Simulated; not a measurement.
C₁₃H₂₈MoO₃: geometry relaxation (part 2 of 2)

Continued. System: C₁₃H₂₈MoO₃ (Mo(CH)(OtBu)3). Method: RKS PBE-D4/def2-SVP. The geometry: GFN2-xTB start.

## Trajectory as extended XYZ, continued
```
45
Properties=species:S:1:pos:R:3:forces:R:3 step=2 energy=-21899.89081
Mo    0.0181    0.0187   -0.1083   -0.0547  -0.0174   0.8207
C    -0.0817    0.0003    1.6465    0.0334   0.0098  -0.5999
H    -0.1433   -0.0071    2.7423   -0.0111  -0.0063   0.1925
O     1.5801    0.9286   -0.5742   -0.2414  -0.1649  -0.5165
C     2.6989    1.6131   -0.0503    0.5205   0.3225   0.3426
C     3.4951    0.6488    0.8468   -0.2164   0.1345  -0.1905
C     3.5388    2.0604   -1.2600   -0.1651  -0.0883   0.2297
C     2.2028    2.8278    0.7544    0.0217  -0.2644  -0.1729
H     4.3815    1.1439    1.2741    0.1691   0.0787   0.0990
H     2.8458    0.2933    1.6653   -0.0573  -0.0550   0.1455
H     3.8246   -0.2255    0.2590    0.0648  -0.1314  -0.0666
H     3.8624    1.1844   -1.8467    0.0521  -0.1317  -0.0863
H     4.4310    2.6096   -0.9202    0.1998   0.1191   0.0228
H     2.9445    2.7182   -1.9160   -0.0866   0.1027  -0.0960
H     1.5472    2.4804    1.5715   -0.0801  -0.0149   0.1429
H     1.6189    3.4987    0.1006   -0.0810   0.1143  -0.0773
H     3.0465    3.3935    1.1805    0.1462   0.1171   0.0982
O    -1.4977    0.9026   -0.7475    0.3243  -0.1359  -0.4708
C    -2.7156    1.4990   -0.3520   -0.5806   0.2791   0.2752
C    -2.4208    2.6240    0.6554    0.0225  -0.2452  -0.2084
C    -3.3583    2.0621   -1.6321    0.1302  -0.1071   0.2435
C    -3.6073    0.4152    0.2809    0.2397   0.1613  -0.1265
H    -3.3504    3.1145    0.9850   -0.1644   0.1004   0.0835
H    -1.8996    2.2026    1.5319    0.0588  -0.0309   0.1543
H    -1.7640    3.3803    0.1917    0.0862   0.1298  -0.0498
H    -2.6941    2.8107   -2.0955    0.0947   0.1156  -0.0693
H    -4.3214    2.5408   -1.3943   -0.2050   0.1103   0.0006
H    -3.5332    1.2534   -2.3614   -0.0293  -0.1228  -0.1067
H    -3.0890   -0.0170    1.1545    0.0285  -0.0678   0.1425
H    -3.7943   -0.3918   -0.4488   -0.0421  -0.1231  -0.0884
H    -4.5743    0.8332    0.6028   -0.1879   0.0635   0.0757
O     0.0634   -1.7580   -0.6830    0.0198   0.3386  -0.4945
C     0.0581   -3.0967   -0.2323   -0.0058  -0.6282   0.3079
C     1.3009   -3.3271    0.6461   -0.2278   0.1233  -0.1812
C    -1.2324   -3.3476    0.5681    0.2383   0.1272  -0.1699
C     0.1037   -3.9786   -1.4928   -0.0092   0.1757   0.2398
H     1.3378   -4.3633    1.0183    0.0212  -0.1901   0.0884
H     2.2163   -3.1261    0.0628    0.1449   0.0171  -0.0674
H     1.2746   -2.6328    1.5036    0.0183   0.0694   0.1477
H    -1.2694   -2.6552    1.4266   -0.0292   0.0703   0.1482
H    -1.2760   -4.3852    0.9356   -0.0238  -0.1907   0.0865
H    -2.1133   -3.1587   -0.0697   -0.1431   0.0146  -0.0771
H     1.0136   -3.7634   -2.0776    0.1390   0.0283  -0.0863
H    -0.7743   -3.7807   -2.1301   -0.1337   0.0255  -0.0953
H     0.1057   -5.0435   -1.2115    0.0016  -0.2327   0.0102
45
Properties=species:S:1:pos:R:3:forces:R:3 step=3 energy=-21899.95935
Mo    0.0209    0.0192   -0.1613   -0.0019  -0.0069  -0.0960
C    -0.0783   -0.0027    1.5795   -0.0063   0.0050   0.1707
H    -0.1405   -0.0142    2.6818    0.0006  -0.0028  -0.0246
O     1.5940    0.9356   -0.6300   -0.0517  -0.0311  -0.1110
C     2.7129    1.6209   -0.0519    0.1751   0.1080   0.1575
C     3.4874    0.6457    0.8495   -0.0672   0.0009  -0.0488
C     3.5762    2.0819   -1.2379   -0.0358  -0.0193   0.0349
C     2.1989    2.8230    0.7573   -0.0303  -0.0621  -0.0462
H     4.3732    1.1368    1.3020   -0.0263  -0.0078  -0.0141
H     2.8280    0.2809    1.6634    0.0147   0.0048  -0.0115
H     3.8324   -0.2292    0.2611   -0.0034   0.0141   0.0174
H     3.9063    1.2065   -1.8326    0.0009   0.0198   0.0056
H     4.4743    2.6310   -0.8875   -0.0278  -0.0171  -0.0017
H     2.9890    2.7496   -1.8999    0.0189  -0.0082   0.0071
H     1.5302    2.4718    1.5696    0.0116   0.0098  -0.0109
H     1.6225    3.5081    0.1022    0.0102  -0.0087   0.0186
H     3.0385    3.3908    1.2079   -0.0185  -0.0200  -0.0139
O    -1.5075    0.9059   -0.8036    0.0709  -0.0297  -0.1004
C    -2.7305    1.5056   -0.3555   -0.1996   0.0917   0.1365
C    -2.4107    2.6208    0.6527    0.0421  -0.0531  -0.0505
C    -3.4002    2.0767   -1.6164    0.0307  -0.0226   0.0372
C    -3.6052    0.4183    0.2905    0.0739   0.0102  -0.0327
H    -3.3383    3.1118    1.0122    0.0252  -0.0191  -0.0134
H    -1.8701    2.1984    1.5243   -0.0120   0.0108  -0.0157
H    -1.7648    3.3902    0.1818   -0.0144  -0.0102   0.0163
H    -2.7395    2.8296   -2.0914   -0.0187  -0.0105   0.0029
H    -4.3676    2.5604   -1.3695    0.0283  -0.0155   0.0013
H    -3.5863    1.2664   -2.3497   -0.0035   0.0189   0.0075
H    -3.0799   -0.0166    1.1654   -0.0127   0.0042  -0.0106
H    -3.8060   -0.3953   -0.4365    0.0012   0.0128   0.0187
H    -4.5759    0.8340    0.6299    0.0237  -0.0035  -0.0090
O     0.0677   -1.7684   -0.7420    0.0063   0.0729  -0.1101
C     0.0593   -3.1109   -0.2380   -0.0045  -0.2163   0.1469
C     1.2992   -3.3195    0.6470   -0.0363   0.0586  -0.0443
C    -1.2311   -3.3385    0.5661    0.0372   0.0590  -0.0432
C     0.1053   -4.0207   -1.4767   -0.0008   0.0398   0.0356
H     1.3382   -4.3546    1.0440   -0.0072   0.0268  -0.0132
H     2.2236   -3.1317    0.0631   -0.0142  -0.0051   0.0169
H     1.2756   -2.6117    1.5007    0.0034  -0.0146  -0.0121
H    -1.2726   -2.6320    1.4203   -0.0022  -0.0153  -0.0133
H    -1.2799   -4.3748    0.9588    0.0071   0.0275  -0.0128
H    -2.1193   -3.1629   -0.0751    0.0130  -0.0052   0.0175
H     1.0205   -3.8149   -2.0673   -0.0165  -0.0119   0.0049
H    -0.7750   -3.8300   -2.1230    0.0168  -0.0111   0.0062
H     0.1051   -5.0912   -1.1851   -0.0003   0.0324  -0.0002
45
Properties=species:S:1:pos:R:3:forces:R:3 step=4 energy=-21899.97765
Mo    0.0243    0.0198   -0.2287    0.0098   0.0140  -0.1074
C    -0.0741   -0.0013    1.5141   -0.0101  -0.0107   0.1206
H    -0.1378   -0.0165    2.6175    0.0054   0.0036  -0.0606
O     1.5990    0.9379   -0.6920   -0.0277  -0.0209   0.0029
C     2.7008    1.6125   -0.0548    0.0143   0.0081  -0.0693
C     3.4405    0.6169    0.8443    0.0207  -0.0084   0.0127
C     3.5976    2.0953   -1.2037    0.0081   0.0043   0.0050
C     2.1558    2.7933    0.7552    0.0007   0.0208   0.0135
H     4.3149    1.0971    1.3275    0.0037  -0.0092   0.0120
H     2.7605    0.2405    1.6343   -0.0063  -0.0031   0.0025
H     3.7997   -0.2477    0.2504   -0.0030   0.0009   0.0001
H     3.9478    1.2335   -1.8064   -0.0019   0.0083   0.0123
H     4.4829    2.6364   -0.8138    0.0080   0.0042  -0.0017
H     3.0330    2.7765   -1.8712    0.0073  -0.0042   0.0126
H     1.4707    2.4279    1.5459   -0.0072  -0.0042   0.0021
H     1.5936    3.4862    0.0972    0.0001  -0.0020   0.0008
H     2.9813    3.3574    1.2337   -0.0061   0.0083   0.0114
O    -1.5050    0.9108   -0.8650    0.0264  -0.0180   0.0121
C    -2.7175    1.5007   -0.3575   -0.0051   0.0093  -0.0743
C    -2.3612    2.6031    0.6438   -0.0009   0.0226   0.0133
C    -3.4303    2.0800   -1.5877   -0.0101   0.0033   0.0032
C    -3.5562    0.4009    0.3028   -0.0206  -0.0050   0.0110
H    -3.2774    3.0894    1.0348    0.0046   0.0075   0.0118
H    -1.7950    2.1760    1.4951    0.0072  -0.0028   0.0045
H    -1.7330    3.3777    0.1596    0.0007  -0.0017  -0.0004
H    -2.7919    2.8423   -2.0776   -0.0086  -0.0081   0.0099
H    -4.3899    2.5551   -1.3015   -0.0079   0.0042  -0.0025
H    -3.6385    1.2788   -2.3247   -0.0021   0.0054   0.0136
H    -3.0054   -0.0335    1.1609    0.0040  -0.0043   0.0022
H    -3.7706   -0.4096   -0.4227    0.0031   0.0018   0.0013
H    -4.5205    0.8063    0.6697   -0.0054  -0.0091   0.0107
O     0.0708   -1.7702   -0.8054   -0.0039   0.0324   0.0123
C     0.0589   -3.0971   -0.2438    0.0047  -0.0144  -0.0745
C     1.2947   -3.2684    0.6456    0.0157  -0.0125   0.0123
C    -1.2330   -3.2879    0.5574   -0.0175  -0.0148   0.0093
C     0.1078   -4.0464   -1.4494   -0.0001  -0.0105   0.0049
H     1.3358   -4.2914    1.0705    0.0091   0.0005   0.0115
H     2.2196   -3.0956    0.0592   -0.0026   0.0021   0.0012
H     1.2673   -2.5388    1.4793   -0.0014   0.0075   0.0032
H    -1.2760   -2.5582    1.3903    0.0024   0.0074   0.0034
H    -1.2865   -4.3115    0.9794   -0.0107   0.0009   0.0103
H    -2.1178   -3.1302   -0.0918    0.0027   0.0025   0.0005
H     1.0242   -3.8639   -2.0454   -0.0075  -0.0039   0.0115
H    -0.7698   -3.8798   -2.1056    0.0076  -0.0031   0.0115
H     0.1059   -5.1046   -1.1196    0.0001  -0.0087  -0.0029
45
Properties=species:S:1:pos:R:3:forces:R:3 step=5 energy=-21899.98097
Mo    0.0256    0.0198   -0.2574   -0.0018  -0.0011   0.0546
C    -0.0725   -0.0029    1.4872    0.0025   0.0016  -0.0279
H    -0.1349   -0.0173    2.5891    0.0006  -0.0001  -0.0090
O     1.6032    0.9393   -0.7106    0.0125   0.0079  -0.0014
C     2.7001    1.6118   -0.0578   -0.0083  -0.0052  -0.0028
C     3.4302    0.6092    0.8436   -0.0013   0.0008   0.0016
C     3.6101    2.1034   -1.1910    0.0012   0.0006  -0.0014
C     2.1441    2.7866    0.7559    0.0004  -0.0018   0.0014
H     4.2998    1.0837    1.3415   -0.0020  -0.0014   0.0022
H     2.7406    0.2276    1.6228   -0.0023  -0.0019  -0.0024
H     3.7948   -0.2515    0.2475   -0.0009  -0.0002  -0.0004
H     3.9669    1.2461   -1.7954    0.0044   0.0003  -0.0011
H     4.4912    2.6413   -0.7872    0.0004   0.0003   0.0035
H     3.0536    2.7899   -1.8593    0.0024   0.0040  -0.0008
H     1.4486    2.4135    1.5341   -0.0028  -0.0021  -0.0018
H     1.5895    3.4843    0.0966   -0.0002  -0.0004  -0.0006
H     2.9616    3.3484    1.2512   -0.0025  -0.0011   0.0026
O    -1.5083    0.9112   -0.8828   -0.0138   0.0058  -0.0053
C    -2.7168    1.5014   -0.3609    0.0087  -0.0042  -0.0017
C    -2.3466    2.6038    0.6379   -0.0010  -0.0004   0.0007
C    -3.4474    2.0809   -1.5792   -0.0016   0.0007  -0.0017
C    -3.5466    0.4002    0.3110    0.0018   0.0006   0.0030
H    -3.2560    3.0914    1.0431    0.0024   0.0000   0.0017
H    -1.7691    2.1748    1.4809    0.0037  -0.0001  -0.0033
H    -1.7238    3.3778    0.1459    0.0008  -0.0001  -0.0013
H    -2.8163    2.8432   -2.0775   -0.0025   0.0026  -0.0019
H    -4.4033    2.5556   -1.2798   -0.0012  -0.0001   0.0032
H    -3.6656    1.2796   -2.3125   -0.0054  -0.0008  -0.0015
H    -2.9830   -0.0353    1.1604    0.0025  -0.0006  -0.0018
H    -3.7697   -0.4097   -0.4126    0.0006   0.0003   0.0008
H    -4.5066    0.8024    0.6928    0.0021  -0.0002   0.0032
O     0.0716   -1.7736   -0.8243    0.0003  -0.0148  -0.0069
C     0.0596   -3.0971   -0.2497   -0.0002   0.0090  -0.0008
C     1.2946   -3.2575    0.6451   -0.0012   0.0004   0.0015
C    -1.2340   -3.2780    0.5536    0.0007  -0.0005   0.0014
C     0.1099   -4.0607   -1.4424    0.0003  -0.0009  -0.0023
H     1.3378   -4.2749    1.0833    0.0001   0.0019   0.0021
H     2.2203   -3.0893    0.0586   -0.0002   0.0010   0.0001
H     1.2640   -2.5178    1.4700   -0.0003   0.0030  -0.0030
H    -1.2750   -2.5392    1.3788    0.0003   0.0031  -0.0038
H    -1.2920   -4.2966    0.9872   -0.0006   0.0017   0.0015
H    -2.1178   -3.1238   -0.0978    0.0005   0.0009   0.0000
H     1.0274   -3.8857   -2.0383    0.0026  -0.0038  -0.0014
H    -0.7663   -3.9011   -2.1013   -0.0015  -0.0040  -0.0020
H     0.1068   -5.1153   -1.1007   -0.0001  -0.0007   0.0031
45
Properties=species:S:1:pos:R:3:forces:R:3 step=6 energy=-21899.98257
Mo    0.0266    0.0190   -0.2920    0.0027   0.0033  -0.0178
C    -0.0705   -0.0038    1.4514   -0.0019  -0.0016   0.0009
H    -0.1322   -0.0181    2.5528   -0.0008  -0.0007   0.0076
O     1.6065    0.9405   -0.7379    0.0241   0.0153   0.0104
C     2.6938    1.6072   -0.0602   -0.0193  -0.0103   0.0052
C     3.4085    0.5941    0.8422    0.0109  -0.0007   0.0029
C     3.6239    2.1137   -1.1707   -0.0015  -0.0015   0.0035
C     2.1221    2.7711    0.7586    0.0043   0.0105   0.0045
H     4.2684    1.0625    1.3629   -0.0107  -0.0049  -0.0067
H     2.7043    0.2017    1.6033    0.0066   0.0045  -0.0093
H     3.7846   -0.2586    0.2415    0.0009   0.0014   0.0038
H     3.9932    1.2650   -1.7798   -0.0001   0.0017   0.0021
H     4.4973    2.6464   -0.7428   -0.0105  -0.0063  -0.0015
H     3.0805    2.8097   -1.8402    0.0005  -0.0011   0.0030
H     1.4110    2.3867    1.5174    0.0087   0.0038  -0.0098
H     1.5802    3.4772    0.0974    0.0013  -0.0006   0.0048
H     2.9291    3.3267    1.2782   -0.0101  -0.0087  -0.0069
O    -1.5109    0.9112   -0.9110   -0.0264   0.0159   0.0059
C    -2.7107    1.5008   -0.3648    0.0145  -0.0144   0.0088
C    -2.3194    2.6054    0.6237   -0.0031   0.0106   0.0004
C    -3.4714    2.0771   -1.5665    0.0032  -0.0017   0.0012
C    -3.5221    0.3989    0.3285   -0.0095  -0.0003   0.0018
H    -3.2196    3.0917    1.0513    0.0107  -0.0045  -0.0062
H    -1.7199    2.1786    1.4528   -0.0064   0.0036  -0.0113
H    -1.7101    3.3800    0.1155   -0.0043  -0.0020   0.0036
H    -2.8548    2.8404   -2.0815   -0.0043  -0.0039   0.0027
H    -4.4207    2.5506   -1.2434    0.0105  -0.0047  -0.0001
H    -3.7077    1.2748   -2.2934    0.0003   0.0014   0.0039
H    -2.9365   -0.0354    1.1639   -0.0038   0.0061  -0.0105
H    -3.7613   -0.4117   -0.3893   -0.0001   0.0022   0.0061
H    -4.4735    0.7992    0.7342    0.0125  -0.0017  -0.0041
O     0.0730   -1.7768   -0.8547    0.0000  -0.0283   0.0084
C     0.0601   -3.0923   -0.2584    0.0012   0.0203   0.0051
C     1.2924   -3.2350    0.6433    0.0042  -0.0091   0.0034
C    -1.2356   -3.2584    0.5446   -0.0051  -0.0085   0.0019
C     0.1146   -4.0783   -1.4328   -0.0005   0.0012   0.0011
H     1.3355   -4.2437    1.1019   -0.0019   0.0099  -0.0049
H     2.2197   -3.0770    0.0564   -0.0004  -0.0009   0.0024
H     1.2584   -2.4789    1.4534   -0.0005  -0.0062  -0.0082
H    -1.2784   -2.5035    1.3553    0.0007  -0.0055  -0.0080
H    -1.2957   -4.2687    0.9979    0.0017   0.0094  -0.0051
H    -2.1174   -3.1157   -0.1122    0.0005  -0.0020   0.0023
H     1.0344   -3.9161   -2.0290   -0.0004  -0.0001   0.0015
H    -0.7594   -3.9325   -2.0981    0.0015  -0.0009   0.0016
H     0.1101   -5.1260   -1.0699   -0.0002   0.0097  -0.0006
```

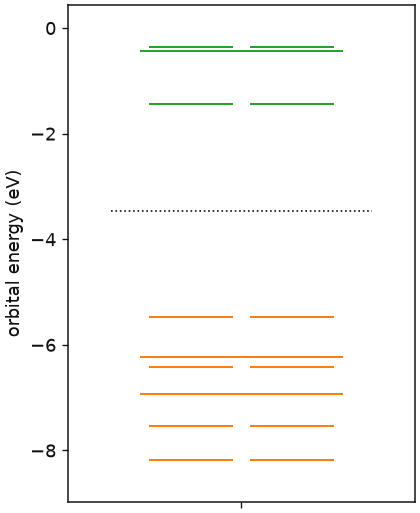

Fig. 1: Orbital energies near the frontier; the dotted line parts filled from empty levels, and levels within 0.02 eV of each other stand side by side. Highest filled −5.47 eV, lowest empty −1.45 eV, 4.02 eV apart.

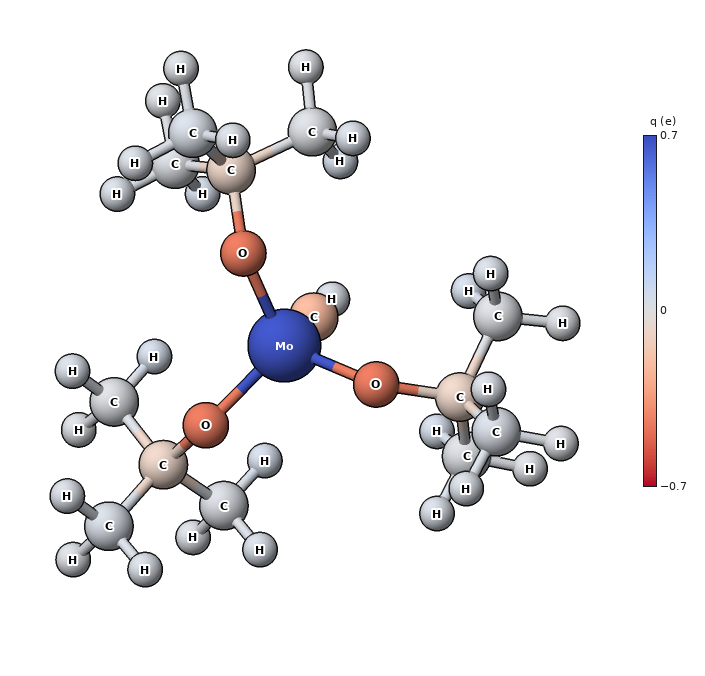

Fig. 2: Mulliken charges, as the colour of each atom (ball-and-stick view, seen at a tilt). By element: Mo +0.66, C −0.22 to +0.03, H +0.02 to +0.05 and O −0.44 e.

## Key numbers

```csv
quantity,value
outcome,converged
total energy,−21899.9826 eV
mean-field energy,−21898.5450 eV
dispersion energy,−1.4377 eV
HOMO,−5.47 eV
LUMO,−1.45 eV
largest force (length of the vector) at the end,0.031 eV/Å
dipole moment,1.40 D
wall time,40 s (CPU time 41 s)
peak memory,1.1 GiB
```

Hardware used: one NVIDIA H100 GPU, with 2 threads of AMD EPYC 7R13. The host and GPU were shared with other jobs. The program was a development build.
